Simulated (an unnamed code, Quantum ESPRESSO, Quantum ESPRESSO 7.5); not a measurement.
# STM maps of Cu(111), 3 layers, 2×2 cell, Se on a fcc site

Wanted: constant-height and constant-current maps of Cu(111), 3 layers, 2×2 cell, Se on a fcc site.

Program: Quantum ESPRESSO 7.5. Level of theory: plane-wave DFT, PBEsol, GBRV ultrasoft pseudopotentials (geometry and cross-check by the unnamed code with PAW datasets; geometry under PBE). Results are calculated unless marked as measured.

## (1) The structure

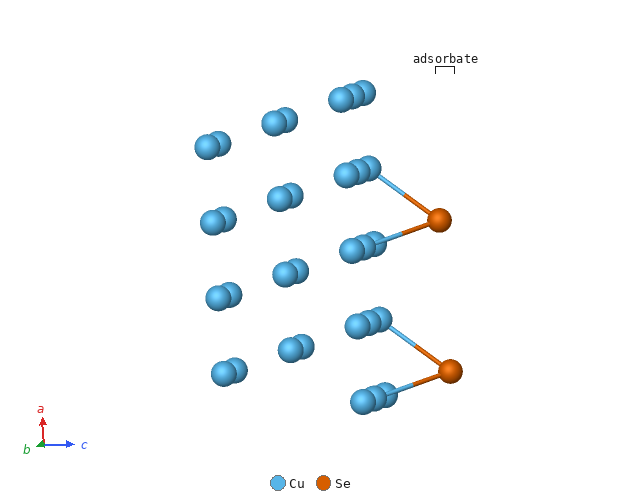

Start, viewed from the side, with the c axis across the page; copper blue, selenium orange. 2×1×1 cells are drawn. Bonds to atoms that aren't drawn are left out. Some periodic images of atoms are drawn too.

The cell holds 13 atoms: 12 Cu and 1 Se. Its edges and angles: a = 5.105 Å, b = 5.105 Å, c = 21.168 Å, α = 90.0°, β = 90.0°, γ = 60.0°. It derives from Cu. Vacuum lies along c.

## (2) Geometry from the unnamed code

The geometry comes first, from a plane-wave PAW code, so that the later runs on this slab share one structure.

input.yaml reads:

```yaml
crystal:
  lattice:
    - [5.1053109602, 0.0, 0.0]
    - [2.5526554801, 4.4213289857, 0.0]
    - [0.0, 0.0, 21.1684689435]
  atoms:
    - { symbol: Cu, position: [0.1666666666, 0.1666666666, 0.3543005411] }
    - { symbol: Cu, position: [0.1666666666, 0.6666666666, 0.3543005411] }
    - { symbol: Cu, position: [0.6666666666, 0.1666666666, 0.3543005411] }
    - { symbol: Cu, position: [0.6666666666, 0.6666666666, 0.3543005411] }
    - { symbol: Cu, position: [0.3333333334, 0.3333333334, 0.4527599279] }
    - { symbol: Cu, position: [0.3333333334, 0.8333333333, 0.4527599279] }
    - { symbol: Cu, position: [0.8333333334, 0.3333333334, 0.4527599279] }
    - { symbol: Cu, position: [0.8333333334, 0.8333333333, 0.4527599279] }
    - { symbol: Cu, position: [0.0, 0.0, 0.5512193147] }
    - { symbol: Cu, position: [0.0, 0.5, 0.5512193147] }
    - { symbol: Cu, position: [0.5, 0.0, 0.5512193147] }
    - { symbol: Cu, position: [0.5, 0.5, 0.5512193147] }
    - { symbol: Se, position: [0.1666666667, 0.1666666667, 0.6477831913] }
kpoints:
  mp_grid: { grid: [6, 6, 1] }
hamiltonian:
  xc: pbe
scf:
  occupations: { method: fermi_dirac, width: 0.05 }
  convergence: { dr2_threshold: 1.0e-08 }
relax:
  f_tol: 0.02
  constraints: [{ sites: [0, 1, 2, 3] }]
output:
  write_potential: true
  write_density: true
  volumetric_format: npy
```

The run is started by

```
$ dft run input.yaml --threads 8 --pin off --max-ram 16384MiB --backend cpu --events-out ev --progress --plain --runs-dir out
```

Numbers of over 12 decimals in the logs are rounded to 6 here.

The program printed:

```text
Engine: dft, aarch64-unknown-linux-gnu
Pseudopotentials: kind: paw
Pseudopotential: Cu, paw, valence charge 19, recommended cutoff 420 eV (normal), Cu.paw
Pseudopotential: Se, paw, valence charge 16, recommended cutoff 420 eV (normal), Se.paw
Functional definition: PBE
  parameter kappa = 0.804
  parameter beta = 0.066725
  exchange = pbe_x(kappa = kappa, mu = beta*pi^2/3)
  correlation = pbe_c(beta = beta)
Crystal: 13 atoms, lattice volume = 477.820 Å³
Basis set: ecut = 420 eV, 9425 PW (Γ), exchange–correlation on 72×72×288 points (8 copies of the dense FFT grid, shifted against one another)
Bands: 147, of which v1, the nominal top of the filled ones, is band 122 counted from 1 (121 counted from 0)
Symmetry: 6 space group operations
Space group: P3m1 (ITA 156), of the structure as read, at distance tolerance 7.8e-5 Å
k-points: 7 of 36 (time reversal used)
Non-local potential: Cu, projectors of the file, l = 0: 3, l = 1: 2, l = 2: 3, l = 3: 1
Non-local potential: Se, projectors of the file, l = 0: 2, l = 1: 2, l = 2: 3, l = 3: 1
PAW form: soft (Blöchl's): semilocal exchange-correlation on the pseudo side does not see the compensation charge
PAW one-centre angular grid: Cu, 590 points (default); XC on 64 Gauss nodes
PAW one-centre angular grid: Se, 590 points (default); XC on 64 Gauss nodes
Initial density: superposition of atomic densities (neutral atoms: chi_scale 0, normalization atom), corrected by the library's trained network
Initial wavefunctions: pseudopotential atomic-orbital guess
Functional: x = pbe(κ = 0.804, μ = 0.219515), c = pbe(β = 0.066725)
SCF iter   1: F=—  HF=-84968.374720 eV  |F-HF|=—  |Δ(HF+E_count)|=         —  Δρ=2.33e-3  dr2=6.91e-2  ethr=1.77e-3  ⟨swp⟩=7.4  Hψ=4323  notcnv=0  defer=68
preconditioner: auto → LDOS  [metal: Δε(μ)=0.039 eV  Ē_g=8.214 eV  σ=0.050 eV  W_gap=0.18  n_scr=94 (ndim 8)  ℏωp=20.0 eV  f_vac=0.610  D(μ)=10.56/eV (n_scr^D=66)  β→1.0]
SCF iter   2: F=—  HF=-84968.395268 eV  |F-HF|=—  |Δ(HF+E_count)|=   2.05e-2  Δρ=2.57e-3  dr2=3.62e-2  ethr=2.83e-5  ⟨swp⟩=2.7  Hψ=2245  notcnv=0  defer=110
SCF iter   3: F=—  HF=-84968.391620 eV  |F-HF|=—  |Δ(HF+E_count)|=   3.65e-3  Δρ=1.72e-3  dr2=1.22e-2  ethr=1.49e-5  ⟨swp⟩=2.0  Hψ=1838  notcnv=0  defer=110
SCF iter   4: F=—  HF=-84968.390155 eV  |F-HF|=—  |Δ(HF+E_count)|=   1.46e-3  Δρ=5.78e-4  dr2=2.78e-3  ethr=5.01e-6  ⟨swp⟩=2.7  Hψ=1413  notcnv=0  defer=110
SCF iter   5: F=—  HF=-84968.390048 eV  |F-HF|=—  |Δ(HF+E_count)|=   1.08e-4  Δρ=4.38e-4  dr2=8.76e-4  ethr=1.14e-6  ⟨swp⟩=2.0  Hψ=1417  notcnv=0  defer=110
SCF iter   6: F=—  HF=-84968.389991 eV  |F-HF|=—  |Δ(HF+E_count)|=   5.69e-5  Δρ=1.04e-4  dr2=1.43e-4  ethr=3.59e-7  ⟨swp⟩=2.0  Hψ=1368  notcnv=0  defer=110
SCF iter   7: F=—  HF=-84968.390044 eV  |F-HF|=—  |Δ(HF+E_count)|=   5.36e-5  Δρ=1.00e-4  dr2=5.65e-5  ethr=5.85e-8  ⟨swp⟩=2.0  Hψ=1328  notcnv=0  defer=110
SCF iter   8: F=—  HF=-84968.390039 eV  |F-HF|=—  |Δ(HF+E_count)|=   5.22e-6  Δρ=6.54e-5  dr2=1.63e-5  ethr=2.31e-8  ⟨swp⟩=2.0  Hψ=1406  notcnv=0  defer=110
SCF iter   9: F=—  HF=-84968.390074 eV  |F-HF|=—  |Δ(HF+E_count)|=   3.45e-5  Δρ=1.36e-5  dr2=1.23e-6  ethr=6.66e-9  ⟨swp⟩=2.0  Hψ=1389  notcnv=0  defer=110
SCF iter  10: F=—  HF=-84968.390075 eV  |F-HF|=—  |Δ(HF+E_count)|=   1.46e-6  Δρ=1.60e-5  dr2=1.38e-6  ethr=5.06e-10  ⟨swp⟩=2.6  Hψ=1407  notcnv=0  defer=110
SCF iter  11: F=—  HF=-84968.390076 eV  |F-HF|=—  |Δ(HF+E_count)|=   3.67e-7  Δρ=6.26e-6  dr2=2.30e-7  ethr=5.06e-10  ⟨swp⟩=2.0  Hψ=1305  notcnv=0  defer=110
SCF iter  12: F=—  HF=-84968.390076 eV  |F-HF|=—  |Δ(HF+E_count)|=   1.12e-7  Δρ=2.20e-6  dr2=4.94e-8  ethr=9.45e-11  ⟨swp⟩=2.0  Hψ=1383  notcnv=0  defer=110
SCF iter  13: F=—  HF=-84968.390076 eV  |F-HF|=—  |Δ(HF+E_count)|=   6.81e-8  Δρ=1.78e-6  dr2=1.48e-8  ethr=2.02e-11  ⟨swp⟩=2.1  Hψ=1395  notcnv=0  defer=110
SCF iter  14: F=-84968.390076 eV  HF=-84968.390076 eV  |F-HF|=7.13e-9  |Δ(HF+E_count)|=   3.35e-8  Δρ=5.85e-7  dr2=2.66e-9  ethr=4.10e-12  ⟨swp⟩=9.1  Hψ=6534  notcnv=0
SCF 1 converged in 14 iterations: F = -84968.390076 eV  dr2 = 2.66e-9
  greatest PAW one-centre occupation: 1.000 electrons in one spin orbital (limit 2), on the Cu atom at site 11 (counted from 0), in its partial waves of l = 0
relax step   1: F+E_penalty+E_count = -84968.39007575 eV  Δ(F+E_penalty+E_count) = +0.000e0 eV  max|allowed force component| = 1.880e0 eV/Å  Δτ_max = 0.0000 Å  (14 SCF iters, accepted)
Initial density: handed on by an earlier stage of this run
Initial wavefunctions: those handed on with the density
iter 1 solved again at ethr=7.25e-5 eV; its pass at ethr=3.10e-3 eV (dr2=1.77e-1 eV) is discarded
SCF iter   1: F=—  HF=-84968.632711 eV  |F-HF|=—  |Δ(HF+E_count)|=         —  Δρ=3.45e-3  dr2=1.78e-1  ethr=7.25e-5  ⟨swp⟩=2.0  Hψ=3826  notcnv=0  defer=111
preconditioner: auto → LDOS  [metal: Δε(μ)=0.012 eV  Ē_g=8.393 eV  σ=0.050 eV  W_gap=0.06  n_scr=94 (ndim 8)  ℏωp=20.0 eV  f_vac=0.613  D(μ)=9.79/eV (n_scr^D=66)  β→1.0]
SCF iter   2: F=—  HF=-84968.624635 eV  |F-HF|=—  |Δ(HF+E_count)|=   8.08e-3  Δρ=2.31e-3  dr2=4.12e-2  ethr=7.25e-5  ⟨swp⟩=2.1  Hψ=1467  notcnv=0  defer=111
SCF iter   3: F=—  HF=-84968.630571 eV  |F-HF|=—  |Δ(HF+E_count)|=   5.94e-3  Δρ=4.54e-3  dr2=7.16e-2  ethr=1.69e-5  ⟨swp⟩=2.0  Hψ=1806  notcnv=0  defer=111
SCF iter   4: F=—  HF=-84968.618433 eV  |F-HF|=—  |Δ(HF+E_count)|=   1.21e-2  Δρ=6.01e-4  dr2=3.50e-3  ethr=1.69e-5  ⟨swp⟩=2.0  Hψ=1806  notcnv=0  defer=111
SCF iter   5: F=—  HF=-84968.618351 eV  |F-HF|=—  |Δ(HF+E_count)|=   8.21e-5  Δρ=5.48e-4  dr2=1.33e-3  ethr=1.43e-6  ⟨swp⟩=2.0  Hψ=1564  notcnv=0  defer=111
SCF iter   6: F=—  HF=-84968.618268 eV  |F-HF|=—  |Δ(HF+E_count)|=   8.25e-5  Δρ=1.64e-4  dr2=2.21e-4  ethr=5.47e-7  ⟨swp⟩=2.0  Hψ=1385  notcnv=0  defer=111
SCF iter   7: F=—  HF=-84968.618264 eV  |F-HF|=—  |Δ(HF+E_count)|=   4.24e-6  Δρ=8.58e-5  dr2=4.17e-5  ethr=9.04e-8  ⟨swp⟩=2.1  Hψ=1378  notcnv=0  defer=111
SCF iter   8: F=—  HF=-84968.618266 eV  |F-HF|=—  |Δ(HF+E_count)|=   1.68e-6  Δρ=5.21e-5  dr2=1.97e-5  ethr=1.71e-8  ⟨swp⟩=2.0  Hψ=1274  notcnv=0  defer=111
SCF iter   9: F=—  HF=-84968.618302 eV  |F-HF|=—  |Δ(HF+E_count)|=   3.63e-5  Δρ=1.99e-5  dr2=3.71e-6  ethr=8.06e-9  ⟨swp⟩=1.1  Hψ=1014  notcnv=0  defer=112
SCF iter  10: F=—  HF=-84968.618304 eV  |F-HF|=—  |Δ(HF+E_count)|=   1.83e-6  Δρ=9.21e-6  dr2=6.49e-7  ethr=1.52e-9  ⟨swp⟩=2.0  Hψ=1325  notcnv=0  defer=112
SCF iter  11: F=—  HF=-84968.618306 eV  |F-HF|=—  |Δ(HF+E_count)|=   1.64e-6  Δρ=5.42e-6  dr2=1.89e-7  ethr=2.66e-10  ⟨swp⟩=2.0  Hψ=1396  notcnv=0  defer=112
[...]
SCF iter   3: F=—  HF=-84968.649373 eV  |F-HF|=—  |Δ(HF+E_count)|=   4.76e-4  Δρ=1.48e-3  dr2=7.82e-3  ethr=1.82e-6  ⟨swp⟩=2.1  Hψ=1807  notcnv=0  defer=113
SCF iter   4: F=—  HF=-84968.648117 eV  |F-HF|=—  |Δ(HF+E_count)|=   1.26e-3  Δρ=2.36e-4  dr2=5.72e-4  ethr=1.82e-6  ⟨swp⟩=2.0  Hψ=1776  notcnv=0  defer=113
SCF iter   5: F=—  HF=-84968.648102 eV  |F-HF|=—  |Δ(HF+E_count)|=   1.53e-5  Δρ=2.32e-4  dr2=2.74e-4  ethr=2.35e-7  ⟨swp⟩=3.1  Hψ=1677  notcnv=0  defer=113
SCF iter   6: F=—  HF=-84968.648119 eV  |F-HF|=—  |Δ(HF+E_count)|=   1.79e-5  Δρ=6.83e-5  dr2=4.02e-5  ethr=1.12e-7  ⟨swp⟩=2.0  Hψ=1345  notcnv=0  defer=113
SCF iter   7: F=—  HF=-84968.648087 eV  |F-HF|=—  |Δ(HF+E_count)|=   3.25e-5  Δρ=2.52e-5  dr2=4.76e-6  ethr=1.65e-8  ⟨swp⟩=2.0  Hψ=1355  notcnv=0  defer=113
SCF iter   8: F=—  HF=-84968.648149 eV  |F-HF|=—  |Δ(HF+E_count)|=   6.19e-5  Δρ=1.88e-5  dr2=2.42e-6  ethr=1.95e-9  ⟨swp⟩=2.1  Hψ=1417  notcnv=0  defer=113
SCF iter   9: F=—  HF=-84968.648150 eV  |F-HF|=—  |Δ(HF+E_count)|=   7.65e-7  Δρ=7.16e-6  dr2=5.32e-7  ethr=9.93e-10  ⟨swp⟩=1.6  Hψ=938  notcnv=0  defer=113
SCF iter  10: F=—  HF=-84968.648150 eV  |F-HF|=—  |Δ(HF+E_count)|=   3.78e-7  Δρ=3.75e-6  dr2=1.18e-7  ethr=2.18e-10  ⟨swp⟩=2.0  Hψ=1317  notcnv=0  defer=113
SCF iter  11: F=—  HF=-84968.648150 eV  |F-HF|=—  |Δ(HF+E_count)|=   2.48e-7  Δρ=1.79e-6  dr2=2.57e-8  ethr=4.85e-11  ⟨swp⟩=2.1  Hψ=1307  notcnv=0  defer=113
SCF iter  12: F=-84968.648150 eV  HF=-84968.648150 eV  |F-HF|=2.61e-8  |Δ(HF+E_count)|=   7.79e-8  Δρ=1.29e-6  dr2=8.83e-9  ethr=4.10e-12  ⟨swp⟩=9.0  Hψ=6712  notcnv=0
SCF 3 converged in 12 iterations: F = -84968.648150 eV  dr2 = 8.83e-9
relax step   3: F+E_penalty+E_count = -84968.64815033 eV  Δ(F+E_penalty+E_count) = -2.984e-2 eV  max|allowed force component| = 1.524e-1 eV/Å  Δτ_max = 0.0609 Å  (12 SCF iters, accepted)
[...]
relax step   4: F+E_penalty+E_count = -84968.65139835 eV  Δ(F+E_penalty+E_count) = -3.248e-3 eV  max|allowed force component| = 3.187e-2 eV/Å  Δτ_max = 0.0148 Å  (10 SCF iters, accepted)
SCF iter   1: F=—  HF=-84968.651942 eV  |F-HF|=—  |Δ(HF+E_count)|=         —  Δρ=4.73e-4  dr2=6.73e-4  ethr=2.22e-6  ⟨swp⟩=3.4  Hψ=2384  notcnv=0  defer=113
preconditioner: auto → LDOS  [metal: Δε(μ)=0.016 eV  Ē_g=8.345 eV  σ=0.050 eV  W_gap=0.08  n_scr=94 (ndim 8)  ℏωp=20.0 eV  f_vac=0.615  D(μ)=9.73/eV (n_scr^D=66)  β→1.0]
SCF iter   2: F=—  HF=-84968.651766 eV  |F-HF|=—  |Δ(HF+E_count)|=   1.76e-4  Δρ=2.55e-4  dr2=2.02e-4  ethr=2.76e-7  ⟨swp⟩=2.0  Hψ=1982  notcnv=0  defer=113
SCF iter   3: F=—  HF=-84968.651761 eV  |F-HF|=—  |Δ(HF+E_count)|=   5.11e-6  Δρ=2.94e-4  dr2=2.53e-4  ethr=8.28e-8  ⟨swp⟩=2.6  Hψ=1807  notcnv=0  defer=113
SCF iter   4: F=—  HF=-84968.651734 eV  |F-HF|=—  |Δ(HF+E_count)|=   2.77e-5  Δρ=1.41e-4  dr2=6.21e-5  ethr=8.28e-8  ⟨swp⟩=2.0  Hψ=1330  notcnv=0  defer=113
SCF iter   5: F=—  HF=-84968.651748 eV  |F-HF|=—  |Δ(HF+E_count)|=   1.44e-5  Δρ=5.95e-5  dr2=1.11e-5  ethr=2.54e-8  ⟨swp⟩=2.0  Hψ=1600  notcnv=0  defer=113
SCF iter   6: F=—  HF=-84968.651720 eV  |F-HF|=—  |Δ(HF+E_count)|=   2.79e-5  Δρ=1.42e-5  dr2=8.70e-7  ethr=4.54e-9  ⟨swp⟩=2.0  Hψ=1355  notcnv=0  defer=113
SCF iter   7: F=—  HF=-84968.651721 eV  |F-HF|=—  |Δ(HF+E_count)|=   1.10e-6  Δρ=5.59e-6  dr2=1.09e-7  ethr=3.57e-10  ⟨swp⟩=2.0  Hψ=1574  notcnv=0  defer=113
SCF iter   8: F=—  HF=-84968.651722 eV  |F-HF|=—  |Δ(HF+E_count)|=   4.57e-7  Δρ=2.85e-6  dr2=2.72e-8  ethr=4.47e-11  ⟨swp⟩=2.0  Hψ=1396  notcnv=0  defer=113
SCF iter   9: F=-84968.651722 eV  HF=-84968.651722 eV  |F-HF|=2.60e-8  |Δ(HF+E_count)|=   6.80e-8  Δρ=9.96e-7  dr2=5.20e-9  ethr=4.10e-12  ⟨swp⟩=9.1  Hψ=6781  notcnv=0
SCF 5 converged in 9 iterations: F = -84968.651722 eV  dr2 = 5.20e-9
relax step   5: F+E_penalty+E_count = -84968.65172167 eV  Δ(F+E_penalty+E_count) = -3.233e-4 eV  max|allowed force component| = 5.576e-3 eV/Å  Δτ_max = 0.0112 Å  (9 SCF iters, accepted)
NSCF: frozen V_eff on 7 k-points
the band table was solved once a step of the walk had ended and its energy, with any forces and stress, was formed, with the checks that follow a solve (5324 applications of the Hamiltonian). They found nothing against the state; the energy, forces and stress were not computed again (output.eigenvalues in the input reference)
WARN: The output density's exchange-correlation potential varies sharply where the density is thin. Do not read a vacuum level from v_tot or v_xc, or from such a field of the output density. On a cell that repeats whose density bears no net charge and no dipole along the vacuum's axis use v_es (v_loc + v_h of the components); under efield.dipole_correction with no amplitude use v_es + v_field, which holds any externa [...]
SCF converged after 9 iterations
Free energy (F): -84968.651722 eV
Harris-Foulkes:  -84968.651722 eV  (|F-HF|=2.60e-8)
Internal energy: -84968.577942 eV  (E = F + TS)
E sigma→0 (E₀):  -84968.614832 eV
Entropy (-TS):   -0.073780 eV (-5.675 meV/atom)
Fermi energy:    2.197101 eV
--- Per-component energies (eV) ---
  E_band       = -8089.116573
  E_kinetic    = 3713.227563
  E_local      = -446798.726721  (includes V_loc(G=0)·N_el)
  E_nonlocal   = 4097.789496
  E_hartree    = 218801.250485
  E_xc         = -1171.459838
  E_vxc        = -1474.705663  (∫ρ·V_xc dr)
  E_paw        = -21879.918095  (= ΣΔE_a)
  E_vpaw       = -5229.210094  (= ΣTr[D̂ρ^β])
  E_aug_tail   = 0.002606  (compensation charges beyond the density's cutoff)
  E_ewald      = 158269.256561
  E_smearing   = -0.073780  (= −TS)
  E_closure    = -0.000000  (closes the sum)
  Σ components = -84968.651722   (vs F -84968.651722, Δ=0.00e0)
--- Forces (eV/Å), atoms counted from 1 ---
  atom   1  Cu     0.00000000    -0.00000000     0.09888952
  atom   2  Cu     0.01464626    -0.00845602    -0.03312428
  atom   3  Cu     0.00000000     0.01691204    -0.03312428
  atom   4  Cu    -0.01464626    -0.00845602    -0.03312428
  atom   5  Cu     0.00127913     0.00073851    -0.00099371
  atom   6  Cu    -0.00000000    -0.00147701    -0.00099371
  atom   7  Cu    -0.00127913     0.00073851    -0.00099371
  atom   8  Cu     0.00000000     0.00000000     0.00358996
  atom   9  Cu     0.00417082     0.00240803     0.00305428
  atom  10  Cu     0.00000000    -0.00481605     0.00305428
  atom  11  Cu    -0.00417082     0.00240803     0.00305428
  atom  12  Cu    -0.00000000     0.00000000    -0.00557556
  atom  13  Se     0.00000000     0.00000000    -0.00371157
  max |Σ_I F_I| component: 1.23e-6 eV/Å
--- Band table (eV; the first three rows and the last of 7) ---
  k-point 0: bands = [... 118 lower, 1.1335, 1.2278, 2.1550, 2.4040, 2.4040, 2.7725, 3.3488, 3.3488, ... 21 higher]
  k-point 1: bands = [... 118 lower, 1.2243, 1.2874, 1.7069, 2.2095, 2.2582, 2.5648, 3.0614, 3.3644, ... 21 higher]
  k-point 2: bands = [... 118 lower, 1.0230, 1.2599, 1.7614, 2.1529, 2.2088, 2.6480, 3.3473, 3.5770, ... 21 higher]
  k-point 6: bands = [... 118 lower, 0.6085, 0.6511, 1.3578, 1.6355, 2.1259, 3.6507, 3.6808, 4.5207, ... 21 higher]
--- Relaxed structure (5 steps of the walk, 5 accepted, 0 SCFs on fresh bases) ---
  F+E_penalty+E_count = -84968.65172167 eV   max|allowed force component| = 5.576e-3 eV/Å
  atoms:
    - { symbol: Cu, position: [0.166667, 0.166667, 0.354301] }
    - { symbol: Cu, position: [0.166667, 0.666667, 0.354301] }
    - { symbol: Cu, position: [0.666667, 0.166667, 0.354301] }
    - { symbol: Cu, position: [0.666667, 0.666667, 0.354301] }
    - { symbol: Cu, position: [0.333373, 0.333373, 0.452823] }
    - { symbol: Cu, position: [0.333373, 0.833253, 0.452823] }
    - { symbol: Cu, position: [0.833253, 0.333373, 0.452823] }
    - { symbol: Cu, position: [0.833333, 0.833333, 0.454388] }
    - { symbol: Cu, position: [-0.00455644, -0.00455644, 0.552385] }
    - { symbol: Cu, position: [-0.00455644, 0.509113, 0.552385] }
    - { symbol: Cu, position: [0.509113, -0.00455644, 0.552385] }
    - { symbol: Cu, position: [0.500000, 0.500000, 0.550959] }
    - { symbol: Se, position: [0.166667, 0.166667, 0.637114] }
```

Elapsed: 34 s, on 8 threads of Arm Neoverse V2, shared host; peak memory 2.5 GiB; 4.4 min of CPU time.

The steps of the relaxation:

| step | energy less that of the first step (eV) | largest force component (eV/Å) |
| --- | --- | --- |
| 1 | 0.0000 | 1.8796 |
| 2 | -0.2282 | 0.5526 |
| 3 | -0.2581 | 0.1524 |
| 4 | -0.2613 | 0.0319 |
| 5 | -0.2616 | 0.0056 |

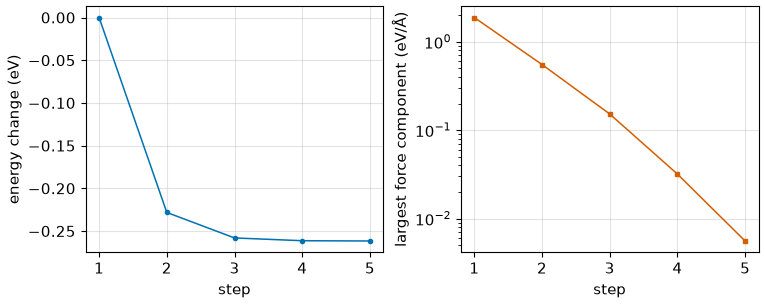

Energy and largest force along the relaxation.

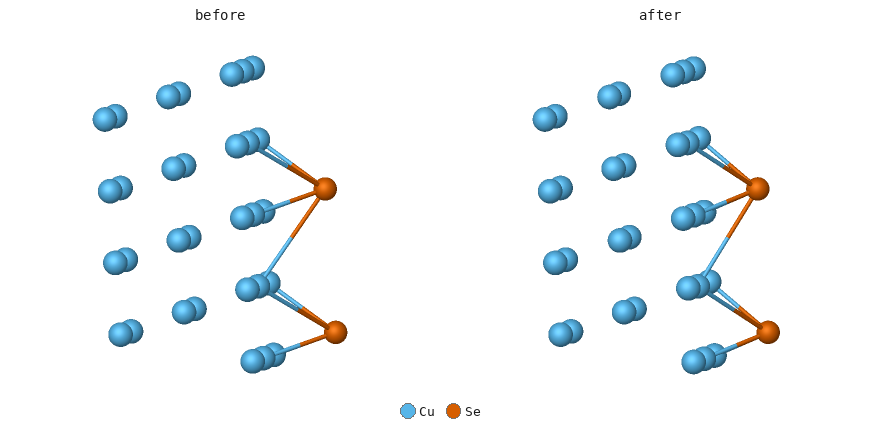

Before and after, at one scale. Bonds to atoms that aren't drawn are left out.

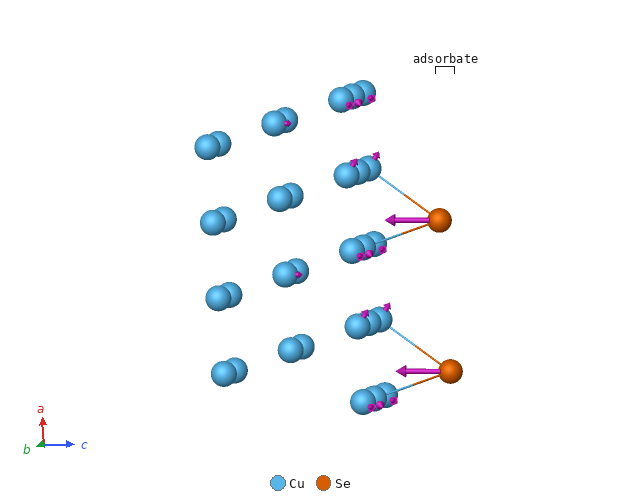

Displacements in the relaxation, exaggerated; the longest in the cell stands for 0.23 Å. Bonds to atoms that aren't drawn are left out. 2×1×1 cells are drawn. Some periodic images of atoms are drawn too.

The atoms that moved most (Å):

| atom | dx | dy | dz | length |
| --- | --- | --- | --- | --- |
| Se13 | 0.000 | 0.000 | -0.226 | 0.226 |
| Cu9 | -0.035 | -0.020 | 0.025 | 0.047 |
| Cu11 | 0.035 | -0.020 | 0.025 | 0.047 |
| Cu10 | 0.000 | 0.040 | 0.025 | 0.047 |
| Cu8 | 0.000 | 0.000 | 0.034 | 0.034 |
| Cu12 | 0.000 | 0.000 | -0.006 | 0.006 |

The relaxation lowers the energy by 20 meV an atom. Held were the atoms numbered 1, 2, 3 and 4; the forces quoted are those on the free ones.

Read from the output:

| Quantity | Value |
| --- | --- |
| free energy | -84968.6517 eV |
| energy at zero smearing | -84968.6148 eV |
| smearing term TS | 0.07378 eV |
| Fermi energy | 2.197 eV |
| symmetry operations | 6 |

(Part 1 of 4 ends here.)

[Logs are printed without paths, hosts, clocks, repeated set-up lines and the standing remarks that a program may print on its own settings, such as how far it seeks lower states.]

[Hosts, paths, dates, database ids (printed as entryN), source tags and the programs' standing remarks are cut or masked in the printed files.]

[Maps of the electrostatic potential energy from the unnamed code leave out the sawtooth potential of an applied field or a dipole correction, so their vacuum need not be flat; planar profiles and work functions include it.]
